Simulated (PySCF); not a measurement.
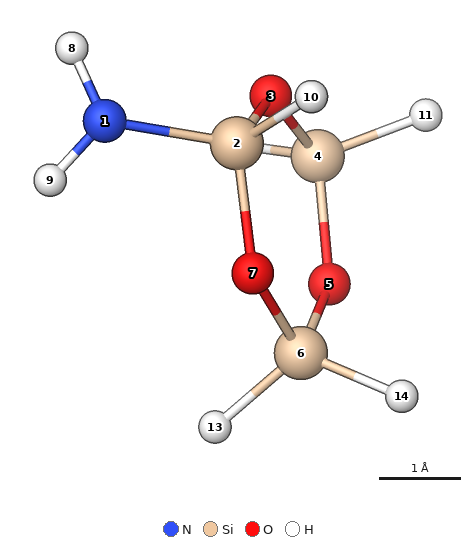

Fig. 1: The structure as given in the input (ball-and-stick view, seen at a tilt; atoms are numbered from 1 in the order of the input). Bond lengths as drawn: H–N 1.00 to 1.01 Å, H–Si 1.45 to 1.46 Å, N–Si 1.71 Å and O–Si 1.62 to 1.63 Å.

# Spin–spin coupling calculation of Si3NH7O3

Si3NH7O3, SMILES N[SiH]1O[SiH2]O[SiH2]O1, computed with PBE0/IGLO-II indirect spin-spin coupling, non-relativistic, gas phase (PySCF 2.14.0).

Some settings of this run were made unusual or wrong on purpose. The geometry comes from this level: GFN2-xTB. Figures and captions count atoms from 1; the log counts them from 0 in places.

The input:
```
{"job": {"kind": "j", "xc": "PBE0", "basis": "IGLO-II", "grid": 0, "scf": {"max_cycle": 81}}, "charge": 0, "multiplicity": 1}
N      2.479707    -0.452843     0.516749
Si     1.160346    -0.005802    -0.475154
O      0.394920     1.342624     0.037547
Si    -1.143844     1.578389     0.493454
O     -1.957043     0.175586     0.379034
Si    -1.459776    -1.303853    -0.074584
O      0.119228    -1.256291    -0.435559
H      3.134158     0.243085     0.825568
H      2.380325    -1.192832     1.190669
H      1.534636     0.239965    -1.854720
H     -1.741290     2.491617    -0.467315
H     -1.121525     1.942578     1.902593
H     -1.602580    -2.165625     1.089267
H     -2.177939    -1.637070    -1.294081
```

The first line tells a small driver script what to run in PySCF; the rest is the geometry in Å.

Machine: 1 CPU thread, shared host.

Command:
```bash
OMP_NUM_THREADS=1 python <driver script> task.json out
```

What the program printed:
```
final grid: 13536 points
cycle   1  E = -1152.4749121387  dE =  1.202e+00  |g| = 1.297e+00  |ddm| = 3.068e+00
cycle   2  E = -1152.1245921150  dE =  3.503e-01  |g| = 1.898e+00  |ddm| = 1.737e+00
cycle   3  E = -1152.7499860820  dE = -6.254e-01  |g| = 1.015e-01  |ddm| = 1.166e+00
cycle   4  E = -1152.7511217390  dE = -1.136e-03  |g| = 6.184e-02  |ddm| = 9.211e-02
cycle   5  E = -1152.7518228659  dE = -7.011e-04  |g| = 1.154e-02  |ddm| = 3.780e-02
cycle   6  E = -1152.7518456211  dE = -2.276e-05  |g| = 1.415e-03  |ddm| = 7.177e-03
cycle   7  E = -1152.7518458310  dE = -2.099e-07  |g| = 1.033e-03  |ddm| = 1.463e-03
cycle   8  E = -1152.7518460043  dE = -1.733e-07  |g| = 2.051e-04  |ddm| = 6.032e-04
cycle   9  E = -1152.7518460117  dE = -7.392e-09  |g| = 2.450e-05  |ddm| = 1.349e-04
cycle  10  E = -1152.7518460118  dE = -1.255e-10  |g| = 7.354e-06  |ddm| = 2.789e-05
converged SCF energy = -1152.7518460118

Indirect spin-spin couplings (Hz)
  i      j    bonds     total        FC       PSO       DSO        SD
  0 N    1 Si   1     25.155    27.765    -2.911     0.057     0.244
  0 N    2 O    2      0.152     0.189    -0.106    -0.004     0.073
  0 N    3 Si   3     -0.136    -0.161     0.033    -0.019     0.011
  0 N    5 Si   3      0.385     0.359     0.050    -0.019    -0.005
  0 N    6 O    2      2.248     2.516    -0.283     0.003     0.011
  0 N    7 H    1    -72.270   -68.650    -2.849    -0.352    -0.419
  0 N    8 H    1    -75.164   -71.649    -2.729    -0.366    -0.420
  0 N    9 H    2    -16.079   -16.245     0.047     0.115     0.004
  0 N   10 H    4     -0.194    -0.220    -0.107     0.139    -0.007
  0 N   13 H    4     -0.301    -0.329    -0.108     0.136     0.001
  1 Si   2 O    1    -23.441   -17.758    -6.099     0.102     0.314
  1 Si   3 Si   2     -1.645    -1.885     0.413    -0.016    -0.158
  1 Si   4 O    3      1.829     1.875    -0.048     0.002    -0.000
  1 Si   5 Si   2     -0.354    -0.585     0.397    -0.016    -0.150
  1 Si   6 O    1    -14.829    -9.344    -5.967     0.103     0.380
  1 Si   7 H    2     -3.693    -4.520     0.600     0.224     0.003
  1 Si   8 H    2      0.132    -0.827     0.645     0.224     0.090
  1 Si   9 H    1   -268.815  -269.175     1.318    -0.605    -0.354
  1 Si  10 H    3     -1.319    -1.328    -0.178     0.199    -0.012
  1 Si  11 H    3     -0.645    -0.655    -0.184     0.204    -0.010
  1 Si  12 H    3     -1.104    -1.103    -0.203     0.217    -0.015
  1 Si  13 H    3     -0.994    -0.995    -0.177     0.192    -0.013
  2 O    3 Si   1    -23.418   -17.524    -6.332     0.089     0.349
  2 O    5 Si   3      1.323     1.355    -0.032    -0.001     0.001
  2 O    7 H    3      0.534     0.546     0.017    -0.029         -
  2 O    8 H    3      0.637     0.624    -0.145     0.158         -
  2 O    9 H    2    -19.781   -20.005     0.193     0.031         -
  2 O   10 H    2    -10.645   -10.807     0.107     0.056         -
  2 O   11 H    2    -10.617   -10.784     0.114     0.052         -
  3 Si   4 O    1    -22.722   -16.954    -6.203     0.088     0.348
  3 Si   5 Si   2     -1.752    -1.951     0.377    -0.024    -0.154
  3 Si   6 O    3      1.615     1.648    -0.034    -0.002     0.003
  3 Si   9 H    3     -1.525    -1.523    -0.200     0.218    -0.020
  3 Si  10 H    1   -233.521  -234.001     1.309    -0.484    -0.344
  3 Si  11 H    1   -231.598  -232.083     1.303    -0.486    -0.331
  3 Si  12 H    3     -0.881    -0.885    -0.206     0.227    -0.017
  3 Si  13 H    3     -0.980    -0.986    -0.206     0.229    -0.017
  4 O    5 Si   1    -22.760   -16.985    -6.209     0.088     0.346
  4 O   10 H    2    -10.976   -11.151     0.119     0.057         -
  4 O   11 H    2    -10.760   -10.933     0.116     0.056         -
  4 O   12 H    2    -10.809   -10.985     0.123     0.053         -
  4 O   13 H    2    -10.857   -11.033     0.118     0.058         -
  5 Si   6 O    1    -22.074   -16.190    -6.324     0.090     0.350
  5 Si   7 H    4     -0.641    -0.670    -0.250     0.285    -0.007
  5 Si   9 H    3     -0.470    -0.483    -0.187     0.215    -0.015
  5 Si  10 H    3     -1.130    -1.137    -0.206     0.231    -0.018
  5 Si  11 H    3     -0.838    -0.845    -0.201     0.224    -0.016
  5 Si  12 H    1   -231.002  -231.487     1.302    -0.489    -0.329
  5 Si  13 H    1   -233.554  -234.033     1.312    -0.486    -0.346
  6 O    7 H    3     -4.640    -4.758    -0.170     0.288         -
  6 O    8 H    3     -0.491    -0.597     0.241    -0.135         -
  6 O    9 H    2    -13.003   -13.152     0.095     0.055         -
  6 O   12 H    2    -11.228   -11.395     0.119     0.048         -
  6 O   13 H    2    -10.518   -10.686     0.109     0.058         -
  7 H    8 H    2     -9.015    -9.840     5.485    -4.660         -
  7 H    9 H    3     -1.093    -0.793     0.950    -1.250         -
  7 H   10 H    5     -0.253    -0.029     0.831    -1.055         -
  7 H   12 H    5     -0.193    -0.042     0.825    -0.975         -
  8 H    9 H    3      4.613     5.091     2.202    -2.680         -
  8 H   10 H    5     -0.270     0.015     1.097    -1.382         -
  8 H   13 H    5     -0.223     0.022     0.857    -1.101         -
  9 H   10 H    4     -0.215    -0.118     0.230    -0.328         -
  9 H   11 H    4      0.289     0.657     1.327    -1.695         -
  9 H   12 H    4      0.172     0.546     1.335    -1.709         -
  9 H   13 H    4     -0.223    -0.129     0.207    -0.301         -
 10 H   11 H    2     29.342    30.046     1.844    -2.548         -
 10 H   12 H    4      0.167     0.536     1.319    -1.688         -
 10 H   13 H    4     -0.287    -0.175     0.276    -0.388         -
 11 H   12 H    4     -0.285    -0.178     0.249    -0.356         -
 11 H   13 H    4      0.178     0.550     1.325    -1.697         -
 12 H   13 H    2     29.017    29.719     1.833    -2.535         -
```

What the run reported:

| quantity | value |
| --- | --- |
| outcome | converged |
| total energy | −1152.751846 hartree |
| HOMO | −7.68 eV |
| LUMO | 0.83 eV |
| dipole moment | 1.31 D |
| wall time | 89 s |
| peak memory | 0.97 GiB |

Some settings of this run were drawn to be unusual or wrong; see grid = 0. It converged; results that depend on the unusual settings are not reference values.

Hardware used: one thread of Arm Neoverse N1. The machine was shared with other jobs.
